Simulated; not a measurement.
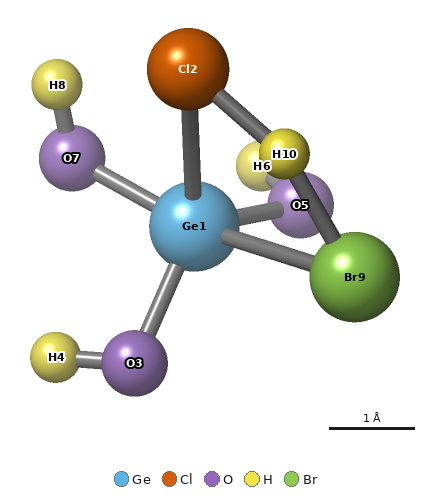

Figure 1. The starting structure (ball-and-stick view, seen at a tilt; atoms are numbered from 1 in the order of the input). Sticks mark near contacts.

Molecular dynamics, with input and output: GeH$_{4}$BrClO$_{3}$ (part 1 of 3)

System: GeH$_{4}$BrClO$_{3}$.
Method: RKS PBE/def2-SVP.

It belongs to a series of runs on one base structure; here: dynamics from the highest image of the converged band. Figures and captions count atoms from 1; the log counts them from 0 in places.

## The input
```yaml
crystal:
  periodic: [false, false, false]
  atoms:
    - { symbol: Ge, position_ang: [0.201868, 0.260776, -0.015075] }
    - { symbol: Cl, position_ang: [-0.202549, -0.133457, 2.512381] }
    - { symbol: O, position_ang: [1.776543, -0.102512, -0.770142] }
    - { symbol: H, position_ang: [1.703945, -1.034615, -1.067883] }
    - { symbol: O, position_ang: [-0.941165, 1.405981, -0.76866] }
    - { symbol: H, position_ang: [-1.652527, 0.84392, -1.143856] }
    - { symbol: O, position_ang: [-0.617358, -1.326473, -0.299427] }
    - { symbol: H, position_ang: [-1.035462, -1.663006, 0.514957] }
    - { symbol: Br, position_ang: [1.319267, 2.268433, 1.184774] }
    - { symbol: H, position_ang: [0.575238, 1.180955, 2.306733] }
basis:
  gaussian: { orbitals: def2-SVP }
hamiltonian:
  xc: pbe
md:
  timestep: 0.5
  n_steps: 200
  ensemble: nve
  temperature: 100.0
  initial_velocities: maxwell_boltzmann
  seed: 5440
```

Machine: 4 threads of Arm Neoverse V2, 24 GiB of memory available, shared host.

Launch command:
```bash
dft run input.yaml --threads 4 --pin off --max-ram 5120MiB --backend cpu --events-out ev --progress --plain --runs-dir out
```

## What the program printed
```
Engine: dft, aarch64-unknown-linux-gnu
Functional definition: PBE
  parameter kappa = 0.804
  parameter beta = 0.06672455060314922
  exchange = pbe_x(kappa = kappa, mu = beta*pi^2/3)
  correlation = pbe_c(beta = beta)
1552 factors; their error is unknown
mean field evaluation 1: about -145225.9485 eV, gradient 9.4e1 eV
mean field evaluation 2: about -145104.4805 eV, gradient 2.4e2 eV
mean field evaluation 4: about -145239.6501 eV, gradient 2.6e1 eV
mean field evaluation 8: about -145241.0305 eV, gradient 3.3e-1 eV
mean field evaluation 16: about -145240.9210 eV, gradient 1.2e-3 eV
mean field -145240.92098724 eV, -5337.5053984490 hartree, gradient 5.7e-5 eV, S^2 0.000000; 0 other end points of the search recorded, 0 dependent functions left out
the calculation of the forces begins
reference -145240.92102118 eV, -5337.5053996963 hartree; 56, 56 occupied and 88, 88 virtual orbitals, 1552 factors
md step     0: t =     0.00 fs  T =   100.0 K  F+E_penalty+E_count = -145240.92098724 eV  E_kin = 0.103408 eV  conserved = -145240.81757924 eV  (30 SCF iters)
these checks for a lower state are left out or cut short: starts, cluster_reference, orbital_swaps, neighbouring_geometries, increment
1552 factors; their error is unknown
mean field -145240.92051545 eV, -5337.5053811110 hartree, gradient 2.6e-5 eV, S^2 0.000000; 0 other end points of the search recorded, 0 dependent functions left out
the calculation of the forces begins
reference -145240.92054939 eV, -5337.5053823582 hartree; 56, 56 occupied and 88, 88 virtual orbitals, 1552 factors
md step     1: t =     0.50 fs  T =    99.6 K  F+E_penalty+E_count = -145240.92051545 eV  E_kin = 0.102944 eV  conserved = -145240.81757114 eV  (31 SCF iters)
[... from here on the SCF iterations and repeated set-up lines of each step are left out, up to the last step ...]
md step     2: t =     1.00 fs  T =    98.2 K  F+E_penalty+E_count = -145240.91906484 eV  E_kin = 0.101517 eV  conserved = -145240.81754822 eV  (30 SCF iters)
md step     3: t =     1.50 fs  T =    96.2 K  F+E_penalty+E_count = -145240.91699356 eV  E_kin = 0.099473 eV  conserved = -145240.81752051 eV  (30 SCF iters)
md step     4: t =     2.00 fs  T =    94.0 K  F+E_penalty+E_count = -145240.91473312 eV  E_kin = 0.097232 eV  conserved = -145240.81750063 eV  (30 SCF iters)
md step     5: t =     2.50 fs  T =    92.0 K  F+E_penalty+E_count = -145240.91259645 eV  E_kin = 0.095100 eV  conserved = -145240.81749625 eV  (30 SCF iters)
md step     6: t =     3.00 fs  T =    90.1 K  F+E_penalty+E_count = -145240.91064997 eV  E_kin = 0.093141 eV  conserved = -145240.81750878 eV  (30 SCF iters)
md step     7: t =     3.50 fs  T =    88.2 K  F+E_penalty+E_count = -145240.90870452 eV  E_kin = 0.091175 eV  conserved = -145240.81752963 eV  (30 SCF iters)
md step     8: t =     4.00 fs  T =    86.0 K  F+E_penalty+E_count = -145240.90643864 eV  E_kin = 0.088891 eV  conserved = -145240.81754724 eV  (31 SCF iters)
md step     9: t =     4.50 fs  T =    83.2 K  F+E_penalty+E_count = -145240.90358029 eV  E_kin = 0.086029 eV  conserved = -145240.81755160 eV  (31 SCF iters)
md step    10: t =     5.00 fs  T =    79.8 K  F+E_penalty+E_count = -145240.90006251 eV  E_kin = 0.082523 eV  conserved = -145240.81753901 eV  (31 SCF iters)
md step    11: t =     5.50 fs  T =    76.0 K  F+E_penalty+E_count = -145240.89608187 eV  E_kin = 0.078569 eV  conserved = -145240.81751334 eV  (31 SCF iters)
md step    12: t =     6.00 fs  T =    72.1 K  F+E_penalty+E_count = -145240.89203892 eV  E_kin = 0.074555 eV  conserved = -145240.81748413 eV  (31 SCF iters)
md step    13: t =     6.50 fs  T =    68.6 K  F+E_penalty+E_count = -145240.88839028 eV  E_kin = 0.070928 eV  conserved = -145240.81746239 eV  (31 SCF iters)
md step    14: t =     7.00 fs  T =    65.8 K  F+E_penalty+E_count = -145240.88547651 eV  E_kin = 0.068021 eV  conserved = -145240.81745597 eV  (25 SCF iters)
md step    15: t =     7.50 fs  T =    63.8 K  F+E_penalty+E_count = -145240.88339858 eV  E_kin = 0.065932 eV  conserved = -145240.81746638 eV  (25 SCF iters)
md step    16: t =     8.00 fs  T =    62.4 K  F+E_penalty+E_count = -145240.88199518 eV  E_kin = 0.064507 eV  conserved = -145240.81748783 eV  (25 SCF iters)
md step    17: t =     8.50 fs  T =    61.3 K  F+E_penalty+E_count = -145240.88093328 eV  E_kin = 0.063424 eV  conserved = -145240.81750965 eV  (25 SCF iters)
md step    18: t =     9.00 fs  T =    60.3 K  F+E_penalty+E_count = -145240.87987432 eV  E_kin = 0.062353 eV  conserved = -145240.81752096 eV  (31 SCF iters)
md step    19: t =     9.50 fs  T =    59.1 K  F+E_penalty+E_count = -145240.87864335 eV  E_kin = 0.061128 eV  conserved = -145240.81751570 eV  (25 SCF iters)
md step    20: t =    10.00 fs  T =    57.9 K  F+E_penalty+E_count = -145240.87732226 eV  E_kin = 0.059826 eV  conserved = -145240.81749582 eV  (31 SCF iters)
md step    21: t =    10.50 fs  T =    56.8 K  F+E_penalty+E_count = -145240.87621910 eV  E_kin = 0.058748 eV  conserved = -145240.81747070 eV  (24 SCF iters)
md step    22: t =    11.00 fs  T =    56.3 K  F+E_penalty+E_count = -145240.87572212 eV  E_kin = 0.058269 eV  conserved = -145240.81745286 eV  (25 SCF iters)
md step    23: t =    11.50 fs  T =    56.7 K  F+E_penalty+E_count = -145240.87610662 eV  E_kin = 0.058655 eV  conserved = -145240.81745165 eV  (25 SCF iters)
md step    24: t =    12.00 fs  T =    57.9 K  F+E_penalty+E_count = -145240.87739082 eV  E_kin = 0.059922 eV  conserved = -145240.81746841 eV  (25 SCF iters)
md step    25: t =    12.50 fs  T =    59.8 K  F+E_penalty+E_count = -145240.87931453 eV  E_kin = 0.061819 eV  conserved = -145240.81749590 eV  (25 SCF iters)
md step    26: t =    13.00 fs  T =    61.8 K  F+E_penalty+E_count = -145240.88145029 eV  E_kin = 0.063928 eV  conserved = -145240.81752223 eV  (31 SCF iters)
md step    27: t =    13.50 fs  T =    63.7 K  F+E_penalty+E_count = -145240.88338772 eV  E_kin = 0.065851 eV  conserved = -145240.81753653 eV  (31 SCF iters)
md step    28: t =    14.00 fs  T =    65.1 K  F+E_penalty+E_count = -145240.88490074 eV  E_kin = 0.067367 eV  conserved = -145240.81753403 eV  (31 SCF iters)
md step    29: t =    14.50 fs  T =    66.2 K  F+E_penalty+E_count = -145240.88602177 eV  E_kin = 0.068504 eV  conserved = -145240.81751796 eV  (31 SCF iters)
md step    30: t =    15.00 fs  T =    67.2 K  F+E_penalty+E_count = -145240.88699558 eV  E_kin = 0.069498 eV  conserved = -145240.81749715 eV  (31 SCF iters)
md step    31: t =    15.50 fs  T =    68.3 K  F+E_penalty+E_count = -145240.88814184 eV  E_kin = 0.070659 eV  conserved = -145240.81748248 eV  (31 SCF iters)
md step    32: t =    16.00 fs  T =    69.8 K  F+E_penalty+E_count = -145240.88968792 eV  E_kin = 0.072206 eV  conserved = -145240.81748156 eV  (31 SCF iters)
md step    33: t =    16.50 fs  T =    71.7 K  F+E_penalty+E_count = -145240.89164738 eV  E_kin = 0.074151 eV  conserved = -145240.81749614 eV  (31 SCF iters)
md step    34: t =    17.00 fs  T =    73.8 K  F+E_penalty+E_count = -145240.89379427 eV  E_kin = 0.076273 eV  conserved = -145240.81752085 eV  (31 SCF iters)
md step    35: t =    17.50 fs  T =    75.6 K  F+E_penalty+E_count = -145240.89574752 eV  E_kin = 0.078202 eV  conserved = -145240.81754531 eV  (31 SCF iters)
md step    36: t =    18.00 fs  T =    76.9 K  F+E_penalty+E_count = -145240.89713055 eV  E_kin = 0.079572 eV  conserved = -145240.81755865 eV  (31 SCF iters)
md step    37: t =    18.50 fs  T =    77.5 K  F+E_penalty+E_count = -145240.89773814 eV  E_kin = 0.080183 eV  conserved = -145240.81755514 eV  (31 SCF iters)
md step    38: t =    19.00 fs  T =    77.5 K  F+E_penalty+E_count = -145240.89763230 eV  E_kin = 0.080097 eV  conserved = -145240.81753556 eV  (31 SCF iters)
md step    39: t =    19.50 fs  T =    77.0 K  F+E_penalty+E_count = -145240.89712383 eV  E_kin = 0.079615 eV  conserved = -145240.81750876 eV  (31 SCF iters)
md step    40: t =    20.00 fs  T =    76.5 K  F+E_penalty+E_count = -145240.89663618 eV  E_kin = 0.079150 eV  conserved = -145240.81748661 eV  (31 SCF iters)
md step    41: t =    20.50 fs  T =    76.4 K  F+E_penalty+E_count = -145240.89651614 eV  E_kin = 0.079037 eV  conserved = -145240.81747931 eV  (31 SCF iters)
md step    42: t =    21.00 fs  T =    76.8 K  F+E_penalty+E_count = -145240.89687870 eV  E_kin = 0.079389 eV  conserved = -145240.81748952 eV  (31 SCF iters)
md step    43: t =    21.50 fs  T =    77.4 K  F+E_penalty+E_count = -145240.89756629 eV  E_kin = 0.080055 eV  conserved = -145240.81751127 eV  (31 SCF iters)
md step    44: t =    22.00 fs  T =    78.0 K  F+E_penalty+E_count = -145240.89824065 eV  E_kin = 0.080707 eV  conserved = -145240.81753339 eV  (31 SCF iters)
md step    45: t =    22.50 fs  T =    78.3 K  F+E_penalty+E_count = -145240.89855758 eV  E_kin = 0.081013 eV  conserved = -145240.81754458 eV  (31 SCF iters)
md step    46: t =    23.00 fs  T =    78.1 K  F+E_penalty+E_count = -145240.89833932 eV  E_kin = 0.080800 eV  conserved = -145240.81753928 eV  (31 SCF iters)
md step    47: t =    23.50 fs  T =    77.5 K  F+E_penalty+E_count = -145240.89766318 eV  E_kin = 0.080144 eV  conserved = -145240.81751966 eV  (31 SCF iters)
md step    48: t =    24.00 fs  T =    76.7 K  F+E_penalty+E_count = -145240.89683259 eV  E_kin = 0.079339 eV  conserved = -145240.81749369 eV  (31 SCF iters)
md step    49: t =    24.50 fs  T =    76.2 K  F+E_penalty+E_count = -145240.89625050 eV  E_kin = 0.078778 eV  conserved = -145240.81747226 eV  (31 SCF iters)
md step    50: t =    25.00 fs  T =    76.2 K  F+E_penalty+E_count = -145240.89625024 eV  E_kin = 0.078786 eV  conserved = -145240.81746429 eV  (31 SCF iters)
md step    51: t =    25.50 fs  T =    76.9 K  F+E_penalty+E_count = -145240.89695614 eV  E_kin = 0.079483 eV  conserved = -145240.81747313 eV  (31 SCF iters)
md step    52: t =    26.00 fs  T =    78.1 K  F+E_penalty+E_count = -145240.89823102 eV  E_kin = 0.080736 eV  conserved = -145240.81749493 eV  (31 SCF iters)
md step    53: t =    26.50 fs  T =    79.5 K  F+E_penalty+E_count = -145240.89973402 eV  E_kin = 0.082213 eV  conserved = -145240.81752086 eV  (31 SCF iters)
md step    54: t =    27.00 fs  T =    80.8 K  F+E_penalty+E_count = -145240.90106324 eV  E_kin = 0.083523 eV  conserved = -145240.81753979 eV  (31 SCF iters)
md step    55: t =    27.50 fs  T =    81.6 K  F+E_penalty+E_count = -145240.90192666 eV  E_kin = 0.084383 eV  conserved = -145240.81754367 eV  (31 SCF iters)
md step    56: t =    28.00 fs  T =    81.9 K  F+E_penalty+E_count = -145240.90226426 eV  E_kin = 0.084733 eV  conserved = -145240.81753158 eV  (31 SCF iters)
md step    57: t =    28.50 fs  T =    82.0 K  F+E_penalty+E_count = -145240.90226312 eV  E_kin = 0.084753 eV  conserved = -145240.81751013 eV  (31 SCF iters)
md step    58: t =    29.00 fs  T =    82.0 K  F+E_penalty+E_count = -145240.90225488 eV  E_kin = 0.084764 eV  conserved = -145240.81749101 eV  (30 SCF iters)
md step    59: t =    29.50 fs  T =    82.3 K  F+E_penalty+E_count = -145240.90253862 eV  E_kin = 0.085054 eV  conserved = -145240.81748451 eV  (30 SCF iters)
md step    60: t =    30.00 fs  T =    82.9 K  F+E_penalty+E_count = -145240.90321877 eV  E_kin = 0.085724 eV  conserved = -145240.81749500 eV  (30 SCF iters)
md step    61: t =    30.50 fs  T =    83.8 K  F+E_penalty+E_count = -145240.90413819 eV  E_kin = 0.086620 eV  conserved = -145240.81751835 eV  (30 SCF iters)
md step    62: t =    31.00 fs  T =    84.5 K  F+E_penalty+E_count = -145240.90494264 eV  E_kin = 0.087399 eV  conserved = -145240.81754381 eV  (33 SCF iters)
md step    63: t =    31.50 fs  T =    84.8 K  F+E_penalty+E_count = -145240.90524359 eV  E_kin = 0.087684 eV  conserved = -145240.81755953 eV  (30 SCF iters)
md step    64: t =    32.00 fs  T =    84.4 K  F+E_penalty+E_count = -145240.90479896 eV  E_kin = 0.087240 eV  conserved = -145240.81755883 eV  (31 SCF iters)
md step    65: t =    32.50 fs  T =    83.2 K  F+E_penalty+E_count = -145240.90362537 eV  E_kin = 0.086084 eV  conserved = -145240.81754154 eV  (31 SCF iters)
md step    66: t =    33.00 fs  T =    81.7 K  F+E_penalty+E_count = -145240.90200042 eV  E_kin = 0.084486 eV  conserved = -145240.81751400 eV  (31 SCF iters)
md step    67: t =    33.50 fs  T =    80.1 K  F+E_penalty+E_count = -145240.90035880 eV  E_kin = 0.082872 eV  conserved = -145240.81748687 eV  (31 SCF iters)
md step    68: t =    34.00 fs  T =    79.0 K  F+E_penalty+E_count = -145240.89912784 eV  E_kin = 0.081658 eV  conserved = -145240.81747007 eV  (30 SCF iters)
md step    69: t =    34.50 fs  T =    78.4 K  F+E_penalty+E_count = -145240.89857325 eV  E_kin = 0.081104 eV  conserved = -145240.81746887 eV  (31 SCF iters)
md step    70: t =    35.00 fs  T =    78.6 K  F+E_penalty+E_count = -145240.89871661 eV  E_kin = 0.081235 eV  conserved = -145240.81748175 eV  (30 SCF iters)
md step    71: t =    35.50 fs  T =    79.2 K  F+E_penalty+E_count = -145240.89935838 eV  E_kin = 0.081857 eV  conserved = -145240.81750140 eV  (31 SCF iters)
md step    72: t =    36.00 fs  T =    80.0 K  F+E_penalty+E_count = -145240.90019493 eV  E_kin = 0.082678 eV  conserved = -145240.81751737 eV  (31 SCF iters)
md step    73: t =    36.50 fs  T =    80.7 K  F+E_penalty+E_count = -145240.90097986 eV  E_kin = 0.083459 eV  conserved = -145240.81752119 eV  (31 SCF iters)
md step    74: t =    37.00 fs  T =    81.4 K  F+E_penalty+E_count = -145240.90165497 eV  E_kin = 0.084145 eV  conserved = -145240.81751040 eV  (31 SCF iters)
md step    75: t =    37.50 fs  T =    82.1 K  F+E_penalty+E_count = -145240.90238732 eV  E_kin = 0.084897 eV  conserved = -145240.81749018 eV  (31 SCF iters)
md step    76: t =    38.00 fs  T =    83.2 K  F+E_penalty+E_count = -145240.90348839 eV  E_kin = 0.086017 eV  conserved = -145240.81747111 eV  (31 SCF iters)
md step    77: t =    38.50 fs  T =    84.9 K  F+E_penalty+E_count = -145240.90524948 eV  E_kin = 0.087785 eV  conserved = -145240.81746438 eV  (31 SCF iters)
md step    78: t =    39.00 fs  T =    87.3 K  F+E_penalty+E_count = -145240.90777209 eV  E_kin = 0.090297 eV  conserved = -145240.81747558 eV  (31 SCF iters)
md step    79: t =    39.50 fs  T =    90.3 K  F+E_penalty+E_count = -145240.91088242 eV  E_kin = 0.093381 eV  conserved = -145240.81750173 eV  (31 SCF iters)
md step    80: t =    40.00 fs  T =    93.5 K  F+E_penalty+E_count = -145240.91417687 eV  E_kin = 0.096645 eV  conserved = -145240.81753236 eV  (31 SCF iters)
md step    81: t =    40.50 fs  T =    96.3 K  F+E_penalty+E_count = -145240.91717920 eV  E_kin = 0.099624 eV  conserved = -145240.81755538 eV  (31 SCF iters)
md step    82: t =    41.00 fs  T =    98.6 K  F+E_penalty+E_count = -145240.91953140 eV  E_kin = 0.101970 eV  conserved = -145240.81756187 eV  (31 SCF iters)
md step    83: t =    41.50 fs  T =   100.2 K  F+E_penalty+E_count = -145240.92113253 eV  E_kin = 0.103582 eV  conserved = -145240.81755007 eV  (31 SCF iters)
md step    84: t =    42.00 fs  T =   101.2 K  F+E_penalty+E_count = -145240.92216668 eV  E_kin = 0.104641 eV  conserved = -145240.81752571 eV  (32 SCF iters)
md step    85: t =    42.50 fs  T =   102.0 K  F+E_penalty+E_count = -145240.92301419 eV  E_kin = 0.105515 eV  conserved = -145240.81749922 eV  (31 SCF iters)
md step    86: t =    43.00 fs  T =   103.1 K  F+E_penalty+E_count = -145240.92408905 eV  E_kin = 0.106608 eV  conserved = -145240.81748123 eV  (31 SCF iters)
md step    87: t =    43.50 fs  T =   104.6 K  F+E_penalty+E_count = -145240.92567245 eV  E_kin = 0.108194 eV  conserved = -145240.81747800 eV  (31 SCF iters)
md step    88: t =    44.00 fs  T =   106.7 K  F+E_penalty+E_count = -145240.92781354 eV  E_kin = 0.110324 eV  conserved = -145240.81748993 eV  (31 SCF iters)
md step    89: t =    44.50 fs  T =   109.1 K  F+E_penalty+E_count = -145240.93033312 eV  E_kin = 0.112824 eV  conserved = -145240.81750887 eV  (31 SCF iters)
```
